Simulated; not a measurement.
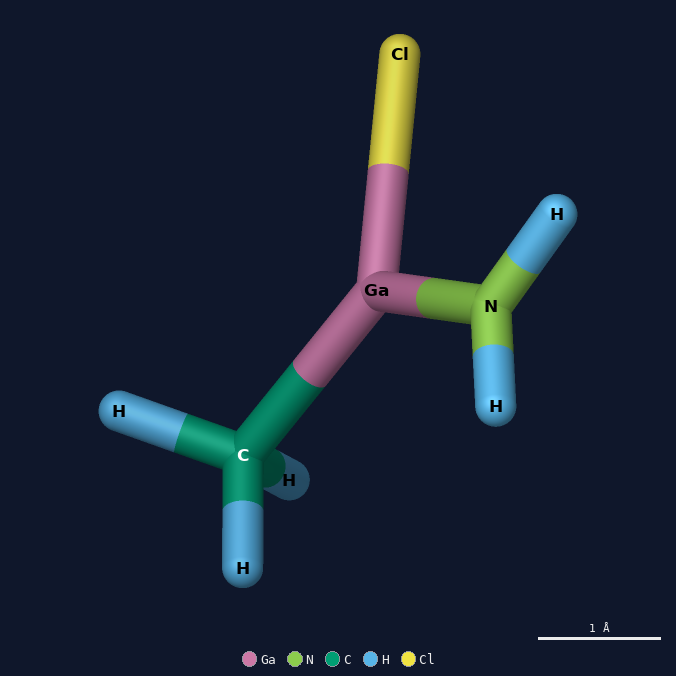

The picture shows a molecular structure as a stick model. Every bond is drawn as one stick, whatever its order.

The geometry was computed by an optimisation with PBE0-D4/def2-TZVP.

Describe the molecule.

It has 9 atoms: 1 carbon, 5 hydrogen, 1 chlorine, 1 gallium and 1 nitrogen (CH₅ClGaN). The point group is Cs. Coordination: 1 Ga trigonal planar; 1 N trigonal planar; 1 C tetrahedral.

More results for the same structure follow; atom numbers are the same in all pictures, views and colours differ.

## Shape

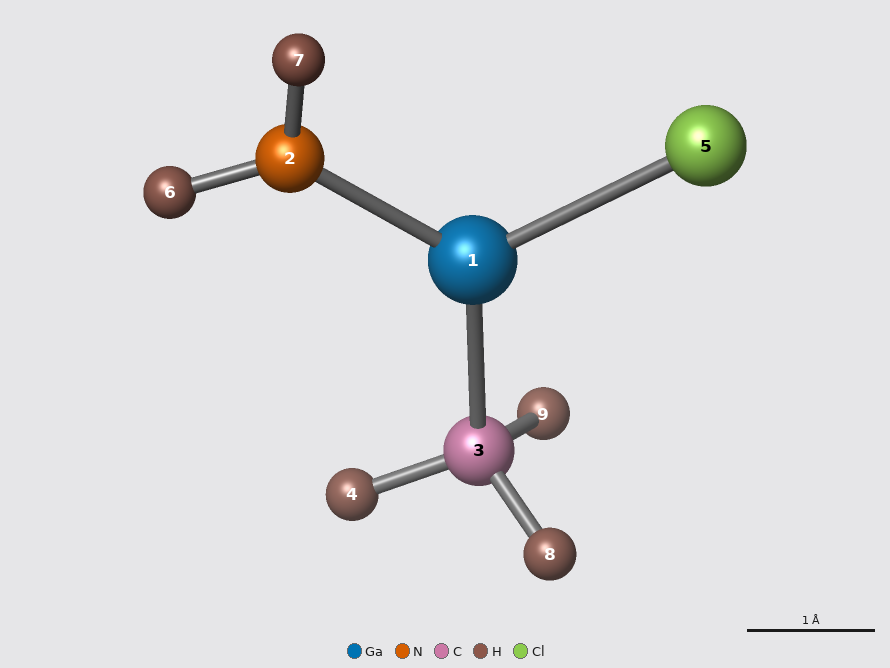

The atoms are numbered.

Give these bond angles: N2–Ga1–C3, N2–Ga1–Cl5, C3–Ga1–Cl5, Ga1–N2–H6, Ga1–N2–H7, Ga1–C3–H4, Ga1–C3–H8.

```
     angle  degrees
 N2–Ga1–C3    128.1
N2–Ga1–Cl5    112.2
C3–Ga1–Cl5    119.7
 Ga1–N2–H6    124.6
 Ga1–N2–H7    122.7
 Ga1–C3–H4    111.5
 Ga1–C3–H8    109.7
```

## Vibrations

Harmonic vibrations computed with RKS PBE0-D4/def2-TZVP at a stationary point of the same level.

**List the wavenumbers.**

21 modes: 57, 134, 137, 158, 220, 401, 409, 588, 706, 728, 733, 779, 1234, 1447, 1450, 1555, 3064, 3151, 3161, 3621, 3731 cm⁻¹.

## Electronic properties

Level of theory: RKS PBE0-D4/def2-SVP.

Computed properties:

- dipole moment: 2.53 D
- dispersion correction: −15.6 kJ/mol

## Charges

The questions are on Mulliken charges. Level of theory: RKS PBE0-D4/def2-TZVP.

**Which atom carries the highest charge (most positive or least negative)?**

Ga1 (0.57 e).

**And the lowest?**

N2 (−0.63 e).

Give the Mulliken charges atom by atom.

```json
{"atom": "Ga1", "value (e)": "0.57"}
{"atom": "N2", "value (e)": "−0.63"}
{"atom": "C3", "value (e)": "−0.56"}
{"atom": "H4", "value (e)": "0.15"}
{"atom": "Cl5", "value (e)": "−0.33"}
{"atom": "H6", "value (e)": "0.24"}
{"atom": "H7", "value (e)": "0.25"}
{"atom": "H8", "value (e)": "0.16"}
{"atom": "H9", "value (e)": "0.16"}
```

Mulliken values depend strongly on the basis set and can even reverse the polarity of a bond.

Cost: 3 timed runs behind this (inputs of 9 atoms) took 3.1 to 5.6 min of wall time each, on 4 threads of Arm Neoverse N1. Of these: PBE0-D4/def2-TZVP vibrational analysis, 3.1 min; PBE0-D4/def2-TZVP, 3.1 min. Launch command: `dft run in.yaml --threads 4 --pin off --events-out ev --progress --plain --max-ram 9574MiB`. Each time covers all that its run computed. The hosts were shared with other jobs. The program was a development build.
